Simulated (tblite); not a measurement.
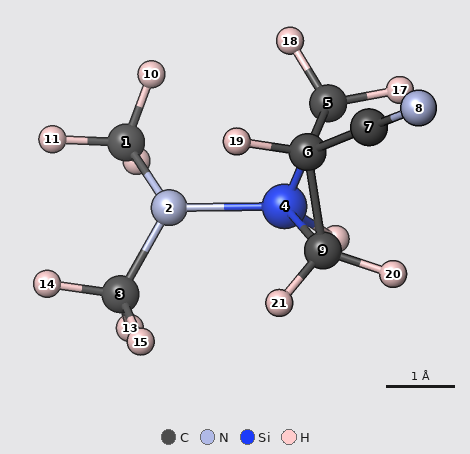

The structure as given in the input (ball-and-stick view, seen at a tilt; atoms are numbered from 1 in the order of the input). Bond lengths as drawn: C–C 1.46 to 1.57 Å, C–H 1.08 to 1.11 Å, C–N 1.17 to 1.47 Å, C–Si 1.88 to 1.89 Å, H–Si 1.48 Å and N–Si 1.72 Å.

## C6H12N2Si: geometry relaxation

System: C6H12N2Si.
Method: GFN2-xTB geometry optimisation, gas phase (tblite 0.8.0).

It belongs to a series of runs on one base structure; here: H on Si replaced by NMe2.

The input
```
{"job": {"kind": "relax", "xc": "GFN2-xTB", "basis": "xTB"}, "charge": 0, "multiplicity": 1}
C     -1.526200     1.007700    -1.504900
N     -1.212300     0.427700    -0.205400
C     -2.414500     0.439300     0.635000
Si    -0.087700    -0.862200    -0.081500
C      1.679600    -0.388400    -0.495400
C      1.855300     0.082600     0.988200
C      3.210300    -0.076600     1.505300
N      4.292000    -0.211200     1.925100
C      0.819900    -0.943000     1.578800
H     -0.634600     1.195200    -2.091700
H     -2.028400     1.982900    -1.392400
H     -2.198500     0.352500    -2.083800
H     -3.177500    -0.267400     0.273600
H     -2.870900     1.441300     0.648100
H     -2.203700     0.202200     1.678200
H     -0.601200    -2.141700    -0.612100
H      2.293200    -1.243500    -0.792200
H      1.792900     0.397000    -1.250600
H      1.532500     1.130400     1.138100
H      1.218200    -1.934400     1.803300
H      0.252600    -0.573600     2.449800
```

The first line tells a small driver script what to run in tblite; the rest is the geometry in Å.

Run on 1 CPU thread, shared host.

Launched with:
```bash
OMP_NUM_THREADS=1 python <driver script> task.json out
```

Log
```
step      E/eV     max force
  0    -720.58243    2.821
  1    -720.55353    7.557
  2    -720.72978    0.826
  3    -720.76789    0.573
  4    -720.81429    0.474
  5    -720.83415    0.363
  6    -720.84529    0.334
  7    -720.85460    0.203
  8    -720.86062    0.190
  9    -720.86486    0.182
 10    -720.86801    0.143
 11    -720.87075    0.139
 12    -720.87338    0.167
 13    -720.87633    0.172
 14    -720.87965    0.169
 15    -720.88307    0.233
 16    -720.88644    0.238
 17    -720.89001    0.212
 18    -720.89390    0.191
 19    -720.89780    0.167
 20    -720.90128    0.179
 21    -720.90445    0.181
 22    -720.90773    0.169
 23    -720.91159    0.143
 24    -720.91538    0.139
 25    -720.91782    0.090
 26    -720.91935    0.104
 27    -720.92096    0.101
 28    -720.92320    0.153
 29    -720.92638    0.197
 30    -720.92991    0.171
 31    -720.93261    0.185
 32    -720.93425    0.160
 33    -720.93539    0.103
 34    -720.93648    0.117
 35    -720.93753    0.099
 36    -720.93830    0.083
 37    -720.93876    0.109
 38    -720.93920    0.054
 39    -720.93970    0.107
 40    -720.94017    0.141
 41    -720.94098    0.149
 42    -720.94204    0.109
 43    -720.94330    0.080
 44    -720.94435    0.069
 45    -720.94508    0.091
 46    -720.94566    0.085
 47    -720.94633    0.058
 48    -720.94707    0.075
 49    -720.94780    0.072
 50    -720.94843    0.065
 51    -720.94896    0.060
 52    -720.94941    0.055
 53    -720.94977    0.049
 54    -720.95006    0.046
 55    -720.95033    0.057
 56    -720.95062    0.052
 57    -720.95092    0.054
 58    -720.95122    0.048
 59    -720.95151    0.040
 60    -720.95181    0.034
 61    -720.95208    0.038
 62    -720.95232    0.038
 63    -720.95253    0.049
 64    -720.95278    0.052
 65    -720.95311    0.062
 66    -720.95350    0.045
 67    -720.95390    0.043
 68    -720.95426    0.068
 69    -720.95459    0.043
 70    -720.95507    0.107
 71    -720.95585    0.118
 72    -720.95714    0.100
 73    -720.95838    0.092
 74    -720.95994    0.086
 75    -720.96093    0.291
 76    -720.96081    0.236
 77    -720.96221    0.116
 78    -720.96255    0.081
 79    -720.96311    0.106
 80    -720.96372    0.074
 81    -720.96491    0.130
 82    -720.96674    0.263
 83    -720.96746    0.133
 84    -720.96885    0.275
 85    -720.96974    0.099
 86    -720.97081    0.082
 87    -720.97244    0.174
 88    -720.97353    0.109
 89    -720.97461    0.103
 90    -720.97519    0.070
 91    -720.97561    0.065
 92    -720.97591    0.101
 93    -720.97620    0.083
 94    -720.97652    0.162
 95    -720.97687    0.123
 96    -720.97716    0.193
 97    -720.97754    0.173
 98    -720.97814    0.193
 99    -720.97910    0.226
100    -720.97995    0.180
101    -720.98047    0.186
102    -720.98065    0.320
103    -720.98128    0.038
104    -720.98145    0.033
105    -720.98182    0.074
106    -720.98200    0.049
107    -720.98225    0.038
108    -720.98238    0.042
109    -720.98254    0.032
110    -720.98269    0.019
111    -720.98275    0.024
112    -720.98279    0.014
113    -720.98281    0.012
114    -720.98284    0.010
115    -720.98285    0.010
```

Trajectory as extended XYZ (Å, eV, eV/Å), 5 of the 116 frames kept, from step=0 to step=115
```
21
Properties=species:S:1:pos:R:3:forces:R:3 step=0 energy=-720.58243
C    -1.5262    1.0077   -1.5049   -0.2670   0.0630  -0.0310
N    -1.2123    0.4277   -0.2054   -0.8340   0.6690   0.1390
C    -2.4145    0.4393    0.6350   -0.0300   0.1020   0.0080
Si   -0.0877   -0.8622   -0.0815   -0.7260  -0.9900  -0.2340
C     1.6796   -0.3884   -0.4954    0.1220   1.0070  -0.4610
C     1.8553    0.0826    0.9882    0.7910  -1.1820   0.1010
C     3.2103   -0.0766    1.5053    1.6850  -0.1420   0.7090
N     4.2920   -0.2112    1.9251   -2.6090   0.2750  -1.0380
C     0.8199   -0.9430    1.5788   -0.5700   0.9330   0.5680
H    -0.6346    1.1952   -2.0917    0.2180  -0.2260   0.0500
H    -2.0284    1.9829   -1.3924    0.1020  -0.3270   0.1790
H    -2.1985    0.3525   -2.0838    0.1470   0.1460   0.0900
H    -3.1775   -0.2674    0.2736    0.1770   0.1080   0.0110
H    -2.8709    1.4413    0.6481    0.2330  -0.1930  -0.2090
H    -2.2037    0.2022    1.6782    0.2890  -0.1860  -0.1990
H    -0.6012   -2.1417   -0.6121    0.0930   0.0080   0.0100
H     2.2932   -1.2435   -0.7922    0.0050   0.3350   0.3600
H     1.7929    0.3970   -1.2506    0.3660  -0.0880   0.2320
H     1.5325    1.1304    1.1381    0.0990  -0.5650  -0.1240
H     1.2182   -1.9344    1.8033    0.1630   0.4320  -0.0390
H     0.2526   -0.5736    2.4498    0.5480  -0.1810  -0.1230
21
Properties=species:S:1:pos:R:3:forces:R:3 step=29 energy=-720.92638
C    -1.5187    0.9570   -1.5321   -0.0180   0.0080   0.0180
N    -1.2844    0.3423   -0.2453    0.0840  -0.0450  -0.0130
C    -2.4240    0.3855    0.6424    0.0460   0.0100  -0.0400
Si   -0.1239   -0.9174   -0.0993    0.1750  -0.0410   0.0810
C     1.6183   -0.2456   -0.5132    0.0060   0.0670  -0.0140
C     1.8401    0.0861    0.9847    0.0630  -0.0540  -0.0260
C     3.1618   -0.2202    1.4503   -0.0750  -0.0350  -0.0100
N     4.2101   -0.5027    1.8142    0.0110  -0.0030  -0.0060
C     0.7356   -0.8070    1.6057    0.0280   0.0890   0.0440
H    -0.5877    0.9826   -2.0927   -0.0210  -0.0380  -0.0110
H    -1.8653    1.9817   -1.3939   -0.0480   0.0550   0.0410
H    -2.2666    0.4190   -2.1231   -0.0330  -0.0310   0.0080
H    -3.2622   -0.2123    0.2727   -0.0360  -0.0190  -0.0330
H    -2.7601    1.4162    0.7587   -0.0280   0.0710  -0.0280
H    -2.1287    0.0064    1.6169   -0.0310  -0.0370   0.0000
H    -0.4438   -2.2687   -0.5906   -0.0150   0.0630   0.0100
H     2.3047   -1.0286   -0.8370   -0.0640   0.0710   0.0110
H     1.7501    0.6085   -1.1771    0.0020  -0.0700   0.0720
H     1.6420    1.1448    1.1806   -0.0300  -0.0730  -0.0240
H     1.1559   -1.7587    1.9303   -0.0600   0.0570  -0.0150
H     0.2380   -0.3519    2.4614    0.0440  -0.0420  -0.0670
21
Properties=species:S:1:pos:R:3:forces:R:3 step=58 energy=-720.95122
C    -1.5765    0.9161   -1.5552    0.0120  -0.0140   0.0240
N    -1.3111    0.3241   -0.2647    0.0190   0.0010   0.0210
C    -2.4689    0.3480    0.5980    0.0060  -0.0010  -0.0060
Si   -0.0820   -0.8574   -0.0623    0.0160  -0.0080  -0.0450
C     1.6405   -0.1513   -0.4876    0.0000  -0.0020   0.0230
C     1.9251    0.0840    1.0176   -0.0110  -0.0030   0.0060
C     3.2147   -0.3803    1.4321    0.0190  -0.0010  -0.0040
N     4.2415   -0.7713    1.7549    0.0010  -0.0320  -0.0050
C     0.7552   -0.7140    1.6458   -0.0090  -0.0060  -0.0110
H    -0.6891    0.8493   -2.1779    0.0000   0.0160  -0.0010
H    -1.8445    1.9686   -1.4273   -0.0260  -0.0220  -0.0210
H    -2.4006    0.4062   -2.0671    0.0060   0.0220  -0.0080
H    -3.3174   -0.1756    0.1437   -0.0100   0.0020   0.0120
H    -2.7640    1.3834    0.7881   -0.0230  -0.0090  -0.0090
H    -2.2334   -0.1327    1.5434    0.0020   0.0170   0.0010
H    -0.3517   -2.2245   -0.5358    0.0040   0.0070   0.0060
H     2.3176   -0.8948   -0.9029    0.0000   0.0110   0.0010
H     1.7329    0.7506   -1.0869   -0.0040  -0.0010   0.0050
H     1.8485    1.1452    1.2671   -0.0200   0.0040  -0.0140
H     1.0954   -1.6705    2.0356    0.0140  -0.0020   0.0110
H     0.2589   -0.1864    2.4551    0.0050   0.0230   0.0150
21
Properties=species:S:1:pos:R:3:forces:R:3 step=86 energy=-720.97081
C    -1.6258    0.8604   -1.5834    0.0300  -0.0220  -0.0050
N    -1.3343    0.3614   -0.2610    0.0140  -0.0040   0.0020
C    -2.5186    0.2951    0.5609    0.0170  -0.0250   0.0040
Si   -0.0369   -0.7402   -0.0140   -0.0090   0.0310  -0.0210
C     1.6581    0.0227   -0.4413    0.0060   0.0010  -0.0080
C     2.0421    0.0669    1.0619    0.0110  -0.0140  -0.0200
C     3.2073   -0.7220    1.3376   -0.0260  -0.0730  -0.0270
N     4.1117   -1.3961    1.5373   -0.0330   0.0620   0.0000
C     0.7680   -0.5452    1.7021    0.0090   0.0190   0.0090
H    -0.7034    0.9296   -2.1499    0.0280   0.0270  -0.0680
H    -2.0803    1.8515   -1.5116    0.0120  -0.0020   0.0020
H    -2.3183    0.2035   -2.1201   -0.0170  -0.0100  -0.0260
H    -3.2635   -0.3914    0.1449   -0.0200  -0.0310  -0.0050
H    -2.9723    1.2866    0.6285    0.0090   0.0050   0.0340
H    -2.2468   -0.0479    1.5537   -0.0330   0.0060   0.0610
H    -0.1992   -2.1380   -0.4526   -0.0170   0.0360   0.0020
H     2.3180   -0.6260   -1.0135    0.0120   0.0170   0.0230
H     1.6818    1.0059   -0.9058    0.0010  -0.0120   0.0290
H     2.2266    1.0876    1.4082   -0.0190  -0.0280  -0.0130
H     0.9776   -1.4787    2.2195    0.0110   0.0260   0.0130
H     0.2991    0.1312    2.4120    0.0140  -0.0080   0.0140
21
Properties=species:S:1:pos:R:3:forces:R:3 step=115 energy=-720.98285
C    -1.6496    0.7872   -1.6183    0.0010   0.0020   0.0000
N    -1.3534    0.3661   -0.2696    0.0050   0.0040   0.0040
C    -2.5447    0.2193    0.5324    0.0010  -0.0010   0.0030
Si    0.0139   -0.6268    0.0374    0.0000  -0.0030  -0.0010
C     1.6778    0.2038   -0.3793    0.0010  -0.0030   0.0000
C     2.1356    0.0269    1.0896   -0.0010   0.0020   0.0010
C     3.0801   -1.0454    1.1997   -0.0070   0.0060  -0.0030
N     3.8178   -1.9172    1.2776    0.0060  -0.0050   0.0000
C     0.7922   -0.3591    1.7564   -0.0020   0.0010   0.0010
H    -0.7227    0.9283   -2.1673    0.0030  -0.0010  -0.0010
H    -2.1970    1.7322   -1.5939    0.0000   0.0040  -0.0040
H    -2.2615    0.0503   -2.1506    0.0000  -0.0040   0.0010
H    -3.2119   -0.5530    0.1333    0.0000   0.0000   0.0000
H    -3.0906    1.1655    0.5537    0.0000  -0.0020   0.0000
H    -2.2683   -0.0531    1.5472    0.0000  -0.0030   0.0020
H    -0.0459   -2.0430   -0.3610   -0.0030   0.0050   0.0010
H     2.3306   -0.2969   -1.0899    0.0010   0.0050   0.0010
H     1.6303    1.2556   -0.6517    0.0000  -0.0050   0.0000
H     2.5897    0.9261    1.5154    0.0010   0.0020  -0.0020
H     0.8783   -1.2186    2.4164   -0.0040   0.0010  -0.0040
H     0.3903    0.4686    2.3361   -0.0010  -0.0010   0.0010
```

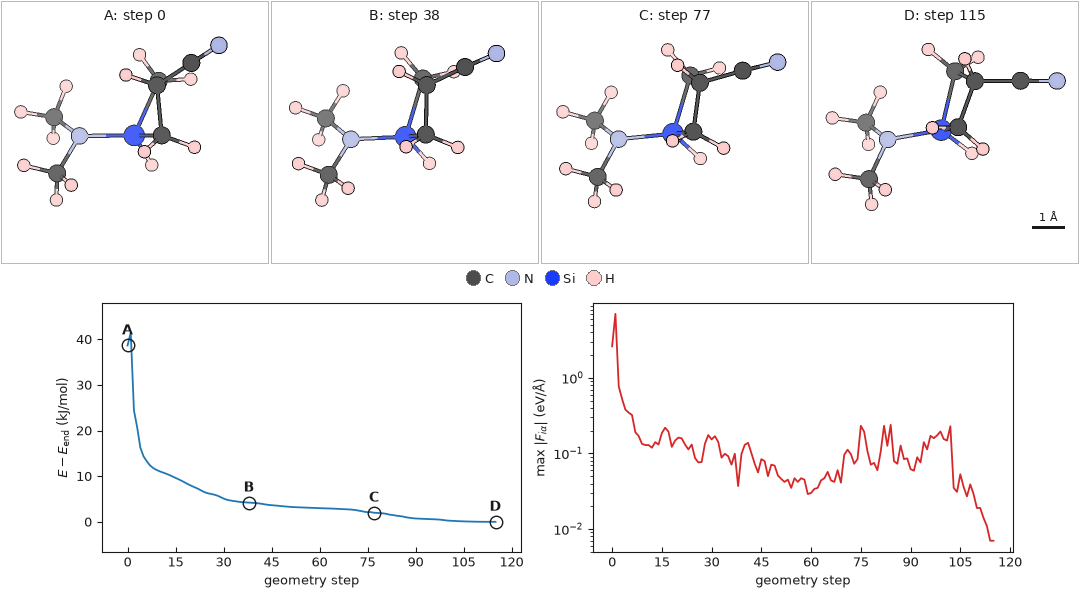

Frames of the relaxation (ball-and-stick view, seen at a tilt) above the curves, on which the letters mark them (steps are counted from 0).

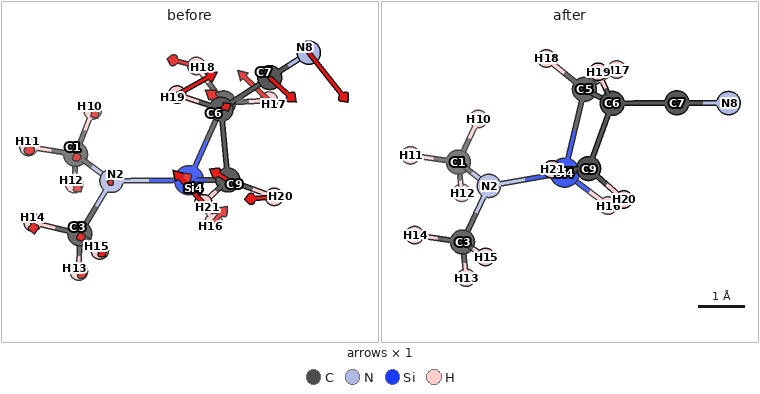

Before (left) and after (right) the relaxation, at one scale (ball-and-stick view, seen at a tilt). The red arrows give the displacements, at true length. The atom that moves furthest after the best rigid fit is N8 (1.90 Å). Largest moves by element: N 1.90 Å, H 1.15 Å, C 1.04 Å, Si 0.28 Å. Among the contacts that change: Si4–C5 1.876 → 1.906 Å, C6–C7 1.459 → 1.433 Å, C7–N8 1.168 → 1.145 Å, N2–C3 1.467 → 1.444 Å. Among the angles that change: C5–C6–C9 94.9° → 100.4°, N2–Si4–H16 113.4° → 118.4°, Si4–C9–H20 113.2° → 118.0°. The energy falls by 38.6 kJ/mol in 115 geometry steps. Largest force component: 2.6 eV/Å at the start, 0.007 eV/Å at the end. (Atoms are counted from 1 in the order of the input.)

Key numbers

| quantity | value |
| --- | --- |
| outcome | converged |
| total energy | −720.9829 eV |
| wall time | 1.9 s |
| peak memory | 0.18 GiB |

Hardware: one thread of Arm Neoverse N1. The machine was shared with other jobs.
